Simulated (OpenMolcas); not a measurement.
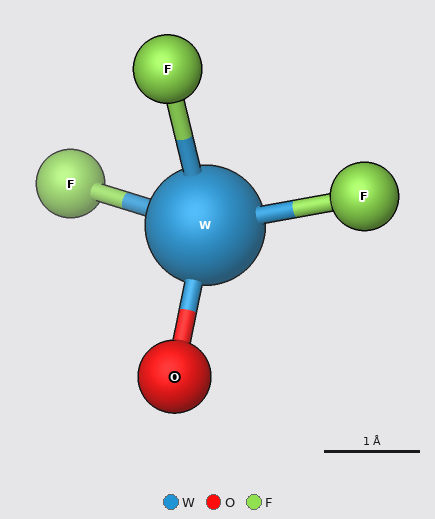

The structure (ball-and-stick view, seen at an oblique angle). Sticks mark near contacts. Bond lengths as drawn: F–W 1.85 to 1.87 Å and O–W 1.68 Å.

**Run report: WOF3, single-point calculation (part 1 of 3)**

WOF3, multiplicity 2, computed with CASPT2/ANO-RCC-VDZ, DKH2 (OpenMolcas 26.06).

The geometry comes from this level: GFN2-xTB.

Input:
```
>>> EXPORT MOLCAS_PRINT=2
&GATEWAY
Coord
5
angstrom
W        0.121220      -0.209500       0.057460
O        0.234050      -0.401530       1.724840
F        1.699980       0.655260      -0.377560
F       -0.638310       1.102390      -1.030880
F       -1.416930      -1.146620      -0.373860
Basis=ANO-RCC-VDZ
Group=NoSym
RICD
&SEWARD
&RASSCF
FileOrb=$CurrDir/step2.RasOrb
Spin=2
Nactel=1 0 0
Inactive=54
Ras2=5
OrbListing=Few
OrbAppear=Compact
&CASPT2
IPEA=0
Imaginary=0.3
```

Run on 1 thread of Arm Neoverse V1, 24 GiB of memory available, shared host.

Launched with:
```bash
export MOLCAS_MEM=1860
pymolcas step7.inp > step7.log
```

Output:
```
--- Start Module: gateway ---

                                              &GATEWAY

                       available to each process: 1.9 GB of memory, 1 thread

++    Symmetry information:
      ---------------------

                    Character Table for C1

                             E
                    a        1  x, y, xy, Rz, z, xz, Ry, yz, Rx, I
--

++    Basis set information:
      ----------------------

      Basis set label: W.ANO-RCC...7S6P4D2F.

      Electronic valence basis set:
      ------------------
      Associated Effective Charge  74.000000 au
      Associated Actual Charge     74.000000 au
      Nuclear Model: Point charge

      Shell  nPrim  nBasis  Cartesian Spherical Contaminant
         s      24       7        X
         p      21       6        X
         d      15       4                 X
         f      11       2                 X

      Basis set label: O.ANO-RCC...3S2P.

      Electronic valence basis set:
      ------------------
      Associated Effective Charge   8.000000 au
      Associated Actual Charge      8.000000 au
      Nuclear Model: Point charge

      Shell  nPrim  nBasis  Cartesian Spherical Contaminant
         s      14       3        X
         p       9       2        X

      Basis set label: F.ANO-RCC...3S2P.

      Electronic valence basis set:
      ------------------
      Associated Effective Charge   9.000000 au
      Associated Actual Charge      9.000000 au
      Nuclear Model: Point charge

      Shell  nPrim  nBasis  Cartesian Spherical Contaminant
         s      14       3        X
         p       9       2        X
--

++    Molecular structure info:
      -------------------------

                    ************************************************
                    **** Cartesian Coordinates / bohr, angstrom ****
                    ************************************************

     Center  Label                x              y              z                     x              y              z
        1      W1               0.229073      -0.395898       0.108584              0.121220      -0.209500       0.057460
        2      O2               0.442290      -0.758782       3.259475              0.234050      -0.401530       1.724840
        3      F3               3.212497       1.238262      -0.713485              1.699980       0.655260      -0.377560
        4      F4              -1.206231       2.083215      -1.948081             -0.638310       1.102390      -1.030880
        5      F5              -2.677610      -2.166798      -0.706493             -1.416930      -1.146620      -0.373860

                    ***************************************
                    *    InterNuclear Distances / bohr    *
                    ***************************************

               1 W1            2 O2            3 F3            4 F4            5 F5
    1 W1       0.000000
    2 O2       3.178878        0.000000
    3 F3       3.499585        5.238954        0.000000
    4 F4       3.526466        6.157370        4.665118        0.000000
    5 F5       3.499891        5.238816        6.803516        4.665737        0.000000

                    *******************************************
                    *    InterNuclear Distances / angstrom    *
                    *******************************************

               1 W1            2 O2            3 F3            4 F4            5 F5
    1 W1       0.000000
    2 O2       1.682190        0.000000
    3 F3       1.851900        2.772335        0.000000
    4 F4       1.866126        3.258340        2.468674        0.000000
    5 F5       1.852063        2.772262        3.600266        2.469002        0.000000
--

            Nuclear Potential Energy            841.49594116 au

--- Stop Module: gateway /rc=_RC_ALL_IS_WELL_ ---
--- Module gateway spent 22 seconds ---

--- Start Module: seward ---

                                              &SEWARD

                       available to each process: 1.9 GB of memory, 1 thread

               SEWARD will generate:
                  Multipole Moment integrals up to order  2
                  Kinetic Energy integrals
                  Nuclear Attraction integrals (point charge)
                  One-Electron Hamiltonian integrals
                  Velocity integrals
                  Relativistic Douglas-Kroll-Hess integrals:
                    - Parametrization         : EXP
                    - DKH order of Hamiltonian: 2
                    - DKH order of Properties : 0
                         - multipole moment operators
                         - electric potential operators
                         - contact operators
                  Orbital angular momentum around (  0.1419  -0.2453   0.0316 )
                  Velocity quadrupole around (  0.1419  -0.2453   0.0316 )
                  Atomic mean-field integrals
                  RI decomposed two-electron repulsion integrals stored Cholesky style
                   - acCD auxiliary basis
                   - CD Threshold:   1.00E-04

                   Integrals are discarded if absolute value <: 1.00E-14
                   Integral cutoff threshold is set to       <: 1.00E-16

            Nuclear Potential Energy            841.49594116 au

      Basis set specifications :
      Symmetry species         a
      Basis functions           95

--- Stop Module: seward /rc=_RC_ALL_IS_WELL_ ---
--- Module seward spent 6 seconds ---

--- Start Module: rasscf ---

                                              &RASSCF

                       available to each process: 1.9 GB of memory, 1 thread

      Header of the ONEINT file:
      --------------------------

      OrdInt status: non-squared

      Cartesian coordinates in angstrom:
      -----------------------------------------------------
      No.  Label        X            Y            Z
      -----------------------------------------------------
       1   W1         0.12122000  -0.20950000   0.05746000
       2   O2         0.23405000  -0.40153000   1.72484000
       3   F3         1.69998000   0.65526000  -0.37756000
       4   F4        -0.63831000   1.10239000  -1.03088000
       5   F5        -1.41693000  -1.14662000  -0.37386000
      -----------------------------------------------------
      Nuclear repulsion energy =  841.49594116

++    Wave function specifications:
      -----------------------------

      Number of closed shell electrons         108
      Number of electrons in active shells       1
      Max number of holes in RAS1 space          0
      Max nr of electrons in RAS3 space          0
      Number of inactive orbitals               54
      Number of active orbitals                  5
      Number of secondary orbitals              36
      Spin quantum number                      0.5
      State symmetry                             1
--

++    Orbital specifications:
      -----------------------

      Symmetry species                           1
                                                 a
      Frozen orbitals                            0
      Inactive orbitals                         54
      Active orbitals                            5
      RAS1 orbitals                              0
      RAS2 orbitals                              5
      RAS3 orbitals                              0
      Secondary orbitals                        36
      Deleted orbitals                           0
      Number of basis functions                 95
--

++    CI expansion specifications:
      ----------------------------

      Number of CSFs                             5
      Number of determinants                     5
      Number of root(s) required                 1
      Root chosen for geometry opt.              1
      CI root used                               1

      highest root included in the CI            1
      max. size of the explicit Hamiltonian      5
--

++    Optimization specifications:
      ----------------------------

      RASSCF algorithm: LK RI/DF
      Maximum number of macro iterations       200
      Maximum number of SX iterations          100
      Threshold for RASSCF energy            1.000E-08
      Threshold for max MO rotation          1.000E-01
      Threshold for max BLB element          1.000E-04
      Level shift parameter                  5.000E-01
      Make Quasi-Newton update
--

      The MO-coefficients are taken from the file:
      step2.RasOrb
      Title: RASSCF average (pseudo-natural) orbitals

      Total molecular charge    0.00

      ************************************************************************************************************************
      *                                            Wave function control section                                             *
      ************************************************************************************************************************

                                         RASSCF iterations: Energy and convergence statistics
                                         ----------------------------------------------------

          iter iter root      energy       change     param      element    value   shift minimum  type update hh:mm:ss
 Nr of preliminary CI iterations:   1
      Total energies have been shifted. Add               -16000.00 au
        1   1   13    1  -501.06400701    0.00E+00  -2.46E-02   30  90 1  3.57E-02*  0.16   0.00    SX    NO    0:00:00
        2   1   16    1  -501.06673823   -2.73E-03*  1.75E-02   42  82 1  1.30E-02*  0.16   0.00    SX    NO    0:00:00
        3   1   16    1  -501.06720398   -4.66E-04* -1.35E-02   42  82 1 -1.10E-02*  0.16   0.00    SX    NO    0:00:00
        4   1   16    1  -501.06735306   -1.49E-04*  9.24E-03   42  82 1  1.13E-02*  0.15   0.00    SX    NO    0:00:00
        5   1   15    1  -501.06737799   -2.49E-05* -9.52E-03   42  82 1 -1.15E-02*  0.16   0.51    SX   YES    0:00:00
        6   1   16    1  -501.06742998   -5.20E-05*  1.07E-02   42  82 1  1.08E-02*  0.15   0.52    SX   YES    0:00:00
        7   1   15    1  -501.06744322   -1.32E-05*  1.04E-02   42  82 1 -1.03E-02*  0.16   0.51    SX   YES    0:00:00
        8   1   16    1  -501.06745635   -1.31E-05*  1.14E-02   42  82 1  1.00E-02*  0.15   0.50    SX   YES    0:00:00
        9   1   15    1  -501.06745180    4.55E-06*  7.96E-03   36  89 1 -1.05E-02*  0.16   0.50    SX   YES    0:00:00
       10   1   14    1  -501.06771333   -2.62E-04*  2.66E-03   36  89 1  4.84E-03*  0.16   0.70    QN   YES    0:00:00
       11   1   10    1  -501.06777187   -5.85E-05* -4.50E-04   54  58 1  4.73E-04*  0.16   1.01    QN   YES    0:00:00
       12   1   10    1  -501.06777328   -1.41E-06* -6.74E-04   53  57 1  3.59E-04*  0.16   2.50    LS   YES    0:00:00
       13   1   13    1  -501.06777420   -9.24E-07* -5.58E-04   36  89 1  3.33E-04*  0.16   1.15    QN   YES    0:00:00
       14   1   11    1  -501.06777469   -4.86E-07* -1.14E-04   36  89 1 -2.56E-04*  0.16   0.82    QN   YES    0:00:00
       15   1    9    1  -501.06777480   -1.16E-07*  8.59E-05   53  55 1  4.06E-05   0.16   1.12    QN   YES    0:00:00
       16   1    8    1  -501.06777482   -1.99E-08*  6.52E-05   36  89 1  2.57E-05   0.16   1.49    QN   YES    0:00:00
       17   1    8    1  -501.06777483   -7.66E-09   1.39E-05   52  57 1  1.23E-05   0.16   1.08    QN   YES    0:00:00
      Convergence after 17 iterations
       18   1    8    1  -501.06777483   -1.08E-09   1.39E-05   52  57 1  5.79E-06   0.16   1.08    QN   YES    0:00:00

      ************************************************************************************************************************
                                                      Wave function printout:
                       occupation of active orbitals, and spin coupling of open shells (u,d: Spin up or down)
      ************************************************************************************************************************

      Note: transformation to natural orbitals
      has been made, which may change the order of the CSFs.

      printout of CI-coefficients larger than  0.05 for root  1
      energy=  -16501.067775
      conf/sym  11111     Coeff  Weight
             1  u0000   1.00000 1.00000

      Natural orbitals and occupation numbers for root  1
      sym 1:   1.000000   0.000000   0.000000   0.000000   0.000000

      ************************************************************************************************************************
      *                                                    Final results                                                     *
      ************************************************************************************************************************

++    Final optimization conditions:
      ------------------------------

      Average CI energy                          -16501.06777483
      RASSCF energy for state  1                 -16501.06777483
      Super-CI energy                                -0.00000000
      RASSCF energy change                           -0.00000000
      Max change in MO coefficients               1.667E-05
      Max non-diagonal density matrix element     1.388E-05
      Maximum BLB matrix element                  5.794E-06
      (orbital pair  52,  57 in symmetry   1)
      Norm of electronic gradient            2.202E-05
--

      Final state energy(ies):
      ------------------------

::    RASSCF root number  1 Total energy: -16501.06777483

++    Molecular orbitals:
      -------------------

      Pseudonatural active orbitals and approximate occupation numbers

      MOLECULAR ORBITALS FOR SYMMETRY SPECIES 1: a
```

The OpenMolcas run behind this (5 atoms in its input) took 40 s on one thread of Arm Neoverse V1. The machine was shared with other jobs.
